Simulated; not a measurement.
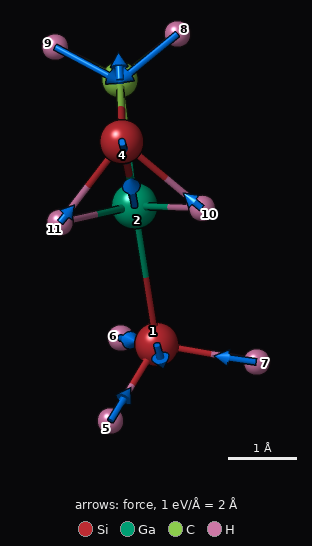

Starting geometry of CH₇GaSi₂ with the computed forces as blue arrows. A ball-and-stick model, seen from a free direction.

The start comes from PBE-D4/def2-SVP.

These are results of RKS PBE0-D4/def2-TZVP, not measurements. (force threshold 0.005 eV/Å; at most 150 steps)

What follows when this structure is relaxed?

Answer. It isn't relaxed: the largest force vector, on Si atoms, is 0.61 eV/Å. The final displacements have little in common with the starting forces (cosine between the two patterns 0.15). The energy falls by 1.03 kcal/mol in 26 accepted moves (27 points after the start). The largest force component goes from 0.49 to 0.0048 eV/Å. The line search rejected the trial step at point 15 of the run, counted from 0. The forces were under the threshold at step 20 (counted from 0), but the run went on from there. The atom that moves furthest after the best rigid fit is an H atom (0.58 Å). Largest moves by element: H 0.58 Å, Si 0.26 Å, C 0.13 Å, Ga 0.09 Å. Among the contacts that change: Ga–Si 2.474 → 2.431 Å, C–Si 2.000 → 1.965 Å, Ga–H 1.961 → 1.929 Å, H–Si 1.656 → 1.637 Å. Bond angles that change, for instance: Si–Ga–Si 142.4° → 146.3°, Si–Ga–C 165.3° → 161.7°. Among other motions, torsion angles change about Ga–Si by about 35°. The run took 88 s on 4 threads of Arm Neoverse V2 (shared host).
